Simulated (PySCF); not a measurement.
## Sr: atomic calculation

System: Sr, configuration 1s2 2s2 2p6 3s2 3p6 3d10 4s2 4p6 4d1 5s1, multiplicity 3.
Method: unrestricted PBE0, dyall-av2z, non-relativistic, point nucleus (PySCF).

## Input
```python
from pyscf import gto, scf, dft, mp, cc
import basis_set_exchange as bse
mol = gto.M(atom="Sr 0 0 0", charge=0, spin=2, symmetry="D2h",
            basis=gto.basis.parse(bse.get_basis("dyall-av2z", elements=["Sr"], fmt="nwchem")))
mf = dft.UKS(mol, xc="PBE0")
mf.irrep_nelec = {'Ag': (7, 6), 'B1g': (2, 1), 'B2g': (1, 1), 'B3g': (1, 1), 'B1u': (3, 3), 'B2u': (3, 3), 'B3u': (3, 3)}
mf.kernel()
```

The script is an equivalent of what the driver set up; the driver started from orbitals of its own, so the log can be shorter than this script's would be, and it computed the properties (radii, ⟨L²⟩, response) afterwards. It held the occupations shell by shell, which the script's counts by irreducible representation don't always enforce.

## Output (extracts)
```
damping factor = 0
level_shift factor = 0
DIIS = <class 'pyscf.scf.diis.CDIIS'>
diis_start_cycle = 1
diis_space = 10
diis_damp = 0
SCF conv_tol = 1e-09
SCF conv_tol_grad = None
number electrons alpha = 20  beta = 18
XC functionals = PBE0
    C. Adamo and V. Barone.,  J. Chem. Phys. 110, 6158 (1999)
    M. Ernzerhof and G. E. Scuseria.,  J. Chem. Phys. 110, 5029 (1999)
cycle= 1 E= -3132.99102756524  delta_E= -0.0135  |g|= 0.0283  |ddm|= 0.255
cycle= 2 E= -3132.99121212486  delta_E= -0.000185  |g|= 0.0115  |ddm|= 0.0448
cycle= 3 E= -3132.991271958  delta_E= -5.98e-05  |g|= 0.00576  |ddm|= 0.0256
cycle= 4 E= -3132.9912764998  delta_E= -4.54e-06  |g|= 0.000901  |ddm|= 0.00302
cycle= 5 E= -3132.99127670514  delta_E= -2.05e-07  |g|= 0.000106  |ddm|= 0.00153
cycle= 6 E= -3132.99127676675  delta_E= -6.16e-08  |g|= 3.82e-05  |ddm|= 0.000889
cycle= 7 E= -3132.99127678229  delta_E= -1.55e-08  |g|= 8.17e-06  |ddm|= 0.000503
cycle= 8 E= -3132.99127678297  delta_E= -6.83e-10  |g|= 1.23e-06  |ddm|= 0.000119
converged SCF energy = -3132.99127678297  <S^2> = 2.0004277  2S+1 = 3.0002851
```

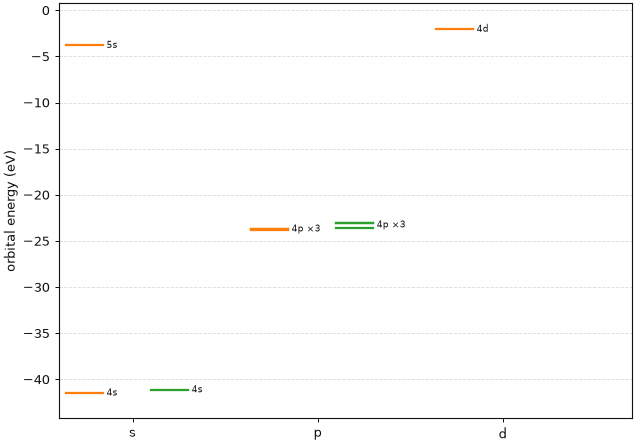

Figure 1. Orbital energies of the mean field, from the top down to −41.5 eV, by angular momentum, α spin at the left of each column and β at the right; ×n counts the orbitals under one label. The highest filled orbital is 4d α at −2.02 eV, the lowest empty one s β at −1.42 eV.

## Summary

- outcome: converged
- total energy: −3132.9913 hartree
- kinetic energy: 3131.3402 hartree
- ⟨S²⟩: 2.000
- ⟨L²⟩: 6.00
- SCF iterations: 8
- hardware: 1 CPU thread, shared host
- CPU time: 7.7 s (integrals apart)

## Notes

Relativity is left out, which matters for an atom this heavy. This is not the ground configuration of the species.
